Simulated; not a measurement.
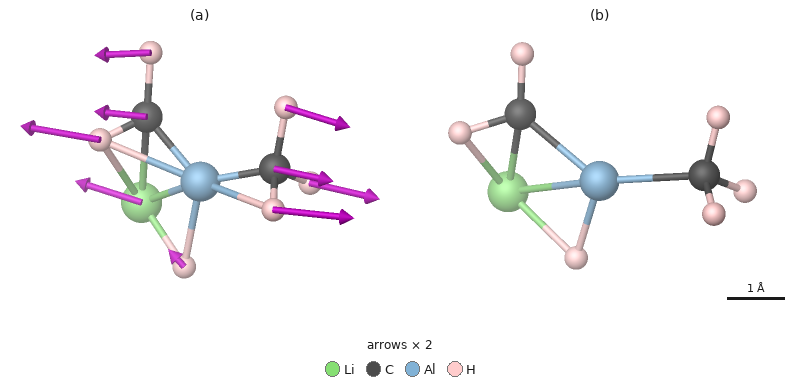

The structure of C2H6AlLi before (left) and after (right) a relaxation, at one scale. The purple arrows give the displacements, 2 times their true length.

The picture is a ball-and-stick view, seen at a tilt.



Level of theory: RKS PBE-D4/def2-SVP. Settings: force threshold 0.03 eV/Å; at most 250 steps.

Describe what moved and what it gained.

The largest move after the best rigid fit is that of an H atom, 0.80 Å. By element the largest moves are H 0.80 Å, Li 0.64 Å, C 0.57 Å, Al 0.03 Å. Near-neighbour distances that change, for instance: Al–H 1.930 → 2.638 Å, Al–H 1.888 → 2.590 Å, Al–C 1.416 → 1.969 Å, Al–Li 2.004 → 2.465 Å. Bond angles that change, for instance: Li–Al–C 73.2° → 53.0°, Al–C–H 101.5° → 120.8°, C–Al–C 120.5° → 137.9°. Over 10 geometry steps the energy falls by 10.550 eV. Largest force component: 20 eV/Å at the start, 0.025 eV/Å at the end.

Time and hardware: the run behind this (10 atoms in its input) took 21 s (wall time) on 2 threads of Arm Neoverse V2. Command: `dft run in.yaml --threads 2 --pin off --events-out ev --progress --plain --max-ram 4352MiB`. The host was shared with other jobs. The program was a development build.
